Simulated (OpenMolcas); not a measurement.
Run report: CO2, single-point calculation

- system: CO2
- method: NEVPT2/STO-3G (OpenMolcas 26.06)

A bond length was changed on purpose from its optimised value.

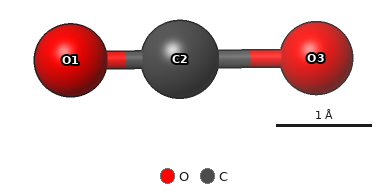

Fig. 1: The structure (ball-and-stick view, seen on its broad side; atoms are numbered from 1 in the order of the input). Bond lengths as drawn: C–O 1.16 to 1.45 Å.

## Input
```
&gateway
  baslib=$CurrDir
  coord
  3
  angstrom
  O        0.464599      -1.364883       0.110323
  C        0.093099      -0.272933       0.022163
  O       -0.371750       1.091850      -0.088290
  basis=STO-3G
  group=NoSym

&seward

&rasscf
  fileorb=$CurrDir/step2.RasOrb
  spin=1
  nactel=2 0 0
  inactive=10
  ras2=2
  orblisting=Nothing

&caspt2
  sc-nevpt2
  frozen=3
```

Run on 1 thread of Arm Neoverse N1, 24 GiB of memory available, shared host.

Command:
```bash
export MOLCAS_MEM=1860
pymolcas step4.inp > step4.log
```

## The program's output
```
--- Start Module: gateway ---

                                              &GATEWAY

                       available to each process: 1.9 GB of memory, 1 thread

 Basis Set     1 Label: O.STO-3G
 Basis set is read from library:.
 basistype.tbl is not found

 Basis Set     2 Label: C.STO-3G
 Basis set is read from library:.
 basistype.tbl is not found

 Basis Set     3 Label: O.STO-3G
 Basis set is read from library:.
 basistype.tbl is not found

++    Symmetry information:
      ---------------------

                    Character Table for C1

                             E
                    a        1  x, y, xy, Rz, z, xz, Ry, yz, Rx, I
--

++    Basis set information:
      ----------------------

      Basis set label: O.STO-3G.........

      Electronic valence basis set:
      ------------------
      Associated Effective Charge   8.000000 au
      Associated Actual Charge      8.000000 au
      Nuclear Model: Point charge

      Shell  nPrim  nBasis  Cartesian Spherical Contaminant
         s       6       2        X
         p       3       1        X

      Basis set label: C.STO-3G.........

      Electronic valence basis set:
      ------------------
      Associated Effective Charge   6.000000 au
      Associated Actual Charge      6.000000 au
      Nuclear Model: Point charge

      Shell  nPrim  nBasis  Cartesian Spherical Contaminant
         s       6       2        X
         p       3       1        X

      Basis set label: O.STO-3G.........

      Electronic valence basis set:
      ------------------
      Associated Effective Charge   8.000000 au
      Associated Actual Charge      8.000000 au
      Nuclear Model: Point charge

      Shell  nPrim  nBasis  Cartesian Spherical Contaminant
         s       6       2        X
         p       3       1        X
--

++    Molecular structure info:
      -------------------------

                    ************************************************
                    **** Cartesian Coordinates / bohr, angstrom ****
                    ************************************************

     Center  Label                x              y              z                     x              y              z
        1      O1               0.877965      -2.579255       0.208480              0.464599      -1.364883       0.110323
        2      C2               0.175932      -0.515769       0.041882              0.093099      -0.272933       0.022163
        3      O3              -0.702506       2.063297      -0.166844             -0.371750       1.091850      -0.088290

                    ***************************************
                    *    InterNuclear Distances / bohr    *
                    ***************************************

               1 O1            2 C2            3 O3
    1 O1       0.000000
    2 C2       2.185997        0.000000
    3 O3       4.918541        2.732545        0.000000

                    *******************************************
                    *    InterNuclear Distances / angstrom    *
                    *******************************************

               1 O1            2 C2            3 O3
    1 O1       0.000000
    2 C2       1.156780        0.000000
    3 O3       2.602780        1.446000        0.000000

                    **************************************
                    *    Valence Bond Angles / degree    *
                    **************************************
                          Atom centers                 Phi
                      1 O1       2 C2       3 O3       179.98
--

            Nuclear Potential Energy             52.53597778 au

--- Stop Module: gateway /rc=_RC_ALL_IS_WELL_ ---

--- Start Module: seward ---

                                              &SEWARD

                       available to each process: 1.9 GB of memory, 1 thread

               SEWARD will generate:
                  Multipole Moment integrals up to order  2
                  Kinetic Energy integrals
                  Nuclear Attraction integrals (point charge)
                  One-Electron Hamiltonian integrals
                  Velocity integrals
                  Orbital angular momentum around (  0.1118  -0.3283   0.0266 )
                  Velocity quadrupole around (  0.1118  -0.3283   0.0266 )
                  Two-Electron Repulsion integrals

                   Integrals are discarded if absolute value <: 1.00E-14
                   Integral cutoff threshold is set to       <: 1.00E-16

            Nuclear Potential Energy             52.53597778 au

      Basis set specifications :
      Symmetry species         a
      Basis functions           15

--- Stop Module: seward /rc=_RC_ALL_IS_WELL_ ---
--- Module seward spent 1 second ---

--- Start Module: rasscf ---

                                              &RASSCF

                       available to each process: 1.9 GB of memory, 1 thread

      Header of the ONEINT file:
      --------------------------

      OrdInt status: non-squared

      Cartesian coordinates in angstrom:
      -----------------------------------------------------
      No.  Label        X            Y            Z
      -----------------------------------------------------
       1   O1         0.46459900  -1.36488300   0.11032300
       2   C2         0.09309900  -0.27293300   0.02216300
       3   O3        -0.37175000   1.09185000  -0.08829000
      -----------------------------------------------------
      Nuclear repulsion energy =   52.53597778

++    Wave function specifications:
      -----------------------------

      Number of closed shell electrons          20
      Number of electrons in active shells       2
      Max number of holes in RAS1 space          0
      Max nr of electrons in RAS3 space          0
      Number of inactive orbitals               10
      Number of active orbitals                  2
      Number of secondary orbitals               3
      Spin quantum number                      0.0
      State symmetry                             1
--

++    Orbital specifications:
      -----------------------

      Symmetry species                           1
                                                 a
      Frozen orbitals                            0
      Inactive orbitals                         10
      Active orbitals                            2
      RAS1 orbitals                              0
      RAS2 orbitals                              2
      RAS3 orbitals                              0
      Secondary orbitals                         3
      Deleted orbitals                           0
      Number of basis functions                 15
--

++    CI expansion specifications:
      ----------------------------

      Number of CSFs                             3
      Number of spin combinations                3
      Number of determinants                     4
      Number of root(s) required                 1
      Root chosen for geometry opt.              1
      CI root used                               1

      highest root included in the CI            1
      max. size of the explicit Hamiltonian      3
--

++    Optimization specifications:
      ----------------------------

      RASSCF algorithm: Conventional
      Maximum number of macro iterations       200
      Maximum number of SX iterations          100
      Threshold for RASSCF energy            1.000E-08
      Threshold for max MO rotation          1.000E-01
      Threshold for max BLB element          1.000E-04
      Level shift parameter                  5.000E-01
      Make Quasi-Newton update
--

      The MO-coefficients are taken from the file:
      step2.RasOrb
      Title: RASSCF average (pseudo-natural) orbitals

      Total molecular charge    0.00

      ************************************************************************************************************************
      *                                            Wave function control section                                             *
      ************************************************************************************************************************

                                         RASSCF iterations: Energy and convergence statistics
                                         ----------------------------------------------------

          iter iter root      energy       change     param      element    value   shift minimum  type update hh:mm:ss
 Nr of preliminary CI iterations:   1
        1   1    3    1  -185.02366545    0.00E+00   5.89E-05    7  13 1 -7.68E-05   0.00   0.00    SX    NO    0:00:00
        2   1    3    1  -185.02366546   -1.28E-08*  5.63E-05    4  15 1 -2.04E-05   0.00   0.00    SX    NO    0:00:00
        3   1    3    1  -185.02366546    9.99E-10   4.11E-05    7  13 1 -4.46E-05   0.00   0.00    SX    NO    0:00:00
        4   1    3    1  -185.02366547   -3.34E-09   4.22E-05    4  15 1 -1.79E-05   0.00   0.00    SX    NO    0:00:00
      Convergence after  4 iterations
        5   1    3    1  -185.02366547    2.45E-10   4.22E-05    7  13 1 -2.66E-05   0.00   0.00    SX    NO    0:00:00

      ************************************************************************************************************************
                                                      Wave function printout:
                       occupation of active orbitals, and spin coupling of open shells (u,d: Spin up or down)
      ************************************************************************************************************************

      Note: transformation to natural orbitals
      has been made, which may change the order of the CSFs.

      printout of CI-coefficients larger than  0.05 for root  1
      energy=    -185.023665
      conf/sym  11     Coeff  Weight
             1  20   0.98530 0.97082
             3  02  -0.17081 0.02918

      Natural orbitals and occupation numbers for root  1
      sym 1:   1.941650   0.058350

      ************************************************************************************************************************
      *                                                    Final results                                                     *
      ************************************************************************************************************************

++    Final optimization conditions:
      ------------------------------

      Average CI energy                            -185.02366547
      RASSCF energy for state  1                   -185.02366547
      Super-CI energy                                -0.00000000
      RASSCF energy change                            0.00000000
      Max change in MO coefficients               3.038E-05
      Max non-diagonal density matrix element     4.222E-05
      Maximum BLB matrix element                 -2.656E-05
      (orbital pair   7,  13 in symmetry   1)
      Norm of electronic gradient            3.782E-05
--

      Final state energy(ies):
      ------------------------

::    RASSCF root number  1 Total energy:   -185.02366547
      Von Neumann Entropy (Root   1) =  0.19024

      Mulliken population analysis for root number:  1
      -----------------------------------------------

++    Molecular charges:
      ------------------

      Mulliken charges per centre
      ---------------------------

                O1      C2      O3
      Total    8.1336  5.6648  8.2016

      N-E     -0.1336  0.3352 -0.2016

      Total electronic charge=   22.000000

      Total            charge=   -0.000000
--

      Expectation values of various properties for root number:  1
      -----------------------------------------------------------

++    Molecular properties:
      ---------------------

      Charge (e):
                      =   -0.0000
      Dipole Moment (debye):
      Origin of the operator (angstrom)=    0.0592   -0.1737    0.0141
                   X=  4.5618E-01               Y= -1.3390E+00               Z=  1.0842E-01           Total=  1.4188E+00
      Quadrupole Moment (debye*angstrom):
      Origin of the operator (angstrom)=    0.0592   -0.1737    0.0141
                  XX= -1.3709E+01              XY=  1.3522E+00              XZ= -1.4444E-01              YY= -1.7230E+01
                  YZ=  3.1390E-01              ZZ= -1.3223E+01
      In traceless form (debye*angstrom)
                  XX=  1.5179E+00              XY=  2.0283E+00              XZ= -2.1667E-01              YY= -3.7643E+00
                  YZ=  4.7086E-01              ZZ=  2.2464E+00
--

      Average orbitals are written to the RASORB file
      Natural orbitals for root   1 are written to the RASORB.1 file
      Spin density orbitals for root   1 are written to the SPDORB.1 file

--- Stop Module: rasscf /rc=_RC_ALL_IS_WELL_ ---

--- Start Module: caspt2 ---

                                              &CASPT2

                       available to each process: 1.9 GB of memory, 1 thread

 ###############################################################################
 ###    WARNING: User changed nr of frozen orbitals.                         ###
 ###############################################################################

++    Wave function specifications:
      -----------------------------

      Number of closed shell electrons          14
      Number of electrons in active shells       2
      Max number of holes in RAS1 space          0
      Max number of electrons in RAS3 space      0
      Number of inactive orbitals                7
      Number of active orbitals                  2
      Number of secondary orbitals               3
      Spin quantum number                      0.0
      State symmetry                             1
      Number of CSFs                             3
      Number of CASSCF root(s) available         1
      NEVPT2 state passed to geometry opt.       1
      A file JOBMIX will be created
      This is a CASSCF or RASSCF reference function
--

++    Orbital specifications:
      -----------------------

      Symmetry species                           1
                                                 a
      Frozen orbitals                            3
      Inactive orbitals                          7
      Active orbitals                            2
      Secondary orbitals                         3
      Deleted orbitals                           0
      Number of basis functions                 15
--

++    NEVPT2 specifications:
      ----------------------

      Type of calculation                        SS-NEVPT2
      Internal contraction for energies          partially and strongly contracted
                                                 (PC-NEVPT2 and SC-NEVPT2)
      Denominator threshold for SC-NEVPT2        1.00E-09
      Fock operator                              state-specific
      0th-order Hamiltonian                      DYALL
      IPEA shift                                 0.00
      Real shift                                 0.00
      Imaginary shift                            0.00
      The input orbitals will be transformed to quasi-canonical
--

--------------------------------------------------------------------------------
 Estimated memory requirements:
  POLY3 :                   250070
  RHS:                      250660
  SIGMA :                   250672
  PRPCTL:                        0
 Available workspace:    232491462

++ NEVPT2 computation for group   1

********************************************************************************
 Multi-State initialization phase begins for group   1
--------------------------------------------------------------------------------
********************************************************************************
 Compute H0 matrices for state    1
--------------------------------------------------------------------------------
--------------------------------------------------------------------------------
 H0 matrices have been computed.

********************************************************************************
  NEVPT2 EQUATION SOLUTION
--------------------------------------------------------------------------------

  Total nr of NEVPT2 parameters:
   Before reduction:        1025
   After  reduction:         789

 Variance of |WF0>:       0.3498308450
-----------------------------------------------------------------------------------------------------------------------------

  FINAL PC-NEVPT2 RESULT:

      Reference energy:        -185.0236654653
      E2 (Non-variational):      -0.1762265182
      E2 (Variational):          -0.1762265182
      Total energy:            -185.1998919835
      Residual norm:              0.0000000000
      Reference weight:           0.90933

      Contributions to the PC-NEVPT2 correlation energy
      Active & Virtual Only:         -0.0002234523
      One Inactive Excited:          -0.0494555573
      Two Inactive Excited:          -0.1265475085

  FINAL SC-NEVPT2 RESULT:

      Reference energy:        -185.0236654653
      E2 (Non-variational):      -0.1758578870
      E2 (Variational):          -0.1758578870
      Total energy:            -185.1995233523
      Residual norm:              0.0000000000
      Reference weight:           0.90994

      Contributions to the SC-NEVPT2 correlation energy
      Active & Virtual only:         -0.0002234523
      One Inactive Excited:          -0.0491603390
      Two Inactive Excited:          -0.1264740957

   (Skip denominator check etc. with SC-NEVPT2 wavefunction)

   (Skipping property calculation,
    use PROP keyword to activate)
--

  Total SC-NEVPT2 energies:
::    SC-NEVPT2 Root  1     Total energy:   -185.19952335

  A NEW JOBIPH FILE NAMED 'JOBMIX' IS PREPARED.
********************************************************************************
--- Stop Module: caspt2 /rc=_RC_ALL_IS_WELL_ ---

.##################.
.# Happy landing! #.
.##################.

    Timing: Wall=2.32 User=1.68 System=0.61
```

## Key numbers

- outcome: converged
- total energy: −185.199523 hartree
- basis functions: 15
- wall time: 2.7 s
- peak memory: 0.37 GiB
